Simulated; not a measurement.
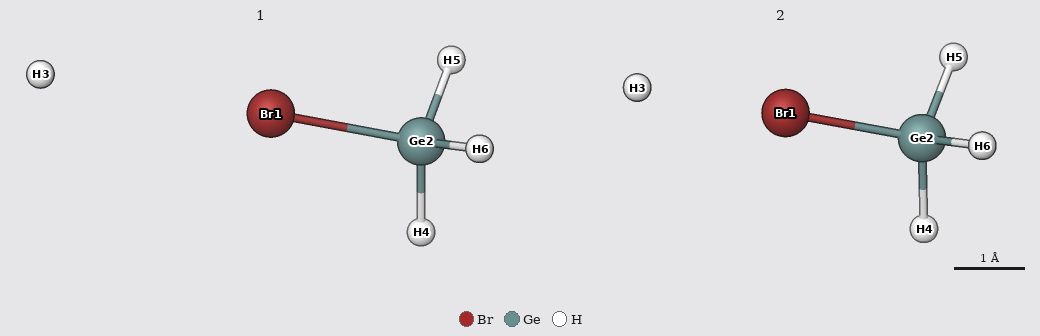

Two geometries of GeH₄Br (multiplicity 2) (started from a transition state, displaced along its imaginary mode), drawn at one scale. One is the start of a relaxation, the other its converged end. A ball-and-stick model, seen at a tilt.

Level of theory: UKS PBE0-D4/def2-TZVP. Settings: force threshold 0.005 eV/Å; at most 200 steps.

Which one is relaxed?

Answer. Structure 1 is the relaxed one. Over 12 accepted moves (13 points after the start) the energy falls by 13.2 kcal/mol. The largest force component goes from 3.3 to 0.0013 eV/Å. The line search rejected the trial step at point 12 of the run, counted from 0. H3 moves most after the best rigid fit: 1.18 Å. By element the largest moves are H 1.18 Å, Ge 0.29 Å, Br 0.08 Å. Among the contacts that change: Br1–H3 2.280 → 3.541 Å, Br1–Ge2 2.096 → 2.309 Å, Ge2–H4 1.536 → 1.532 Å. Cost: 36 s on 4 threads of Arm Neoverse V1, with other jobs on the host.

Limits of the set-up: the start holds two separate molecules, 2.3 Å apart at their closest, whose relative position is a soft coordinate.
